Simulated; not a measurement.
# Bands of tetragonal CuI monolayer along high-symmetry lines in an electric field

Tetragonal CuI monolayer; a = 3.997 Å in the plane. Calculated with the PBE functional (a plane-wave cutoff of 420 eV and 10 × 10 × 1 k-points). The field stands at right angles to the layer. Each panel has its zero at its own valence-band top.

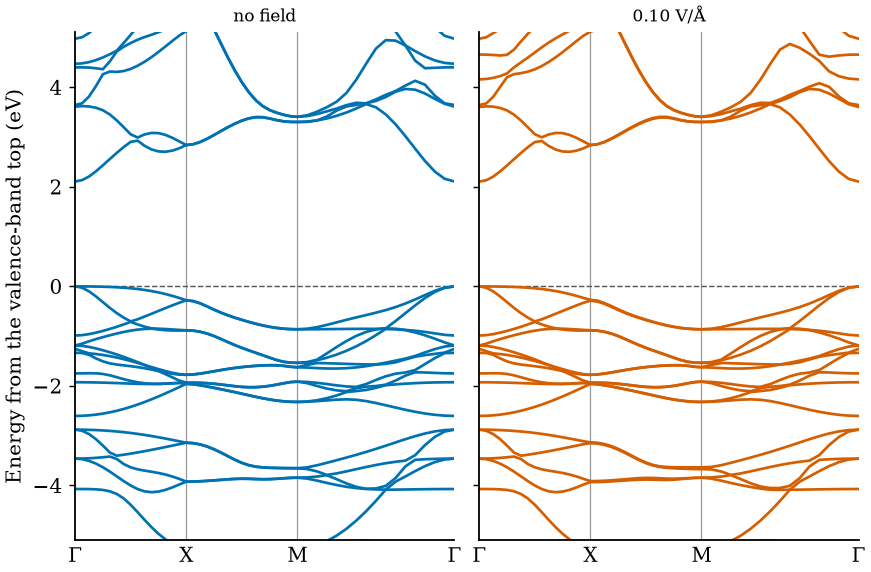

| field | gap on the path (eV) | smallest vertical gap (eV) | valence top | conduction bottom |
| --- | --- | --- | --- | --- |
| no field | 2.11 | 2.11 | Γ | Γ |
| 0.10 V/Å | 2.11 | 2.11 | Γ | Γ |

The gap on this path changes by less than 0.01 eV. PBE as a rule gives too small a gap, so the measured one is probably larger. Spin–orbit coupling is left out.

Wall times of the underlying runs (PBE-D3(BJ), CuI, 4 atoms, k-mesh 10×10×1, cutoff 420 eV), all on 2 threads of Arm Neoverse V2, shared host:

| run | wall time |
| --- | --- |
| SCF, bands and DOS | 32 s |
| SCF and bands | 33 s |
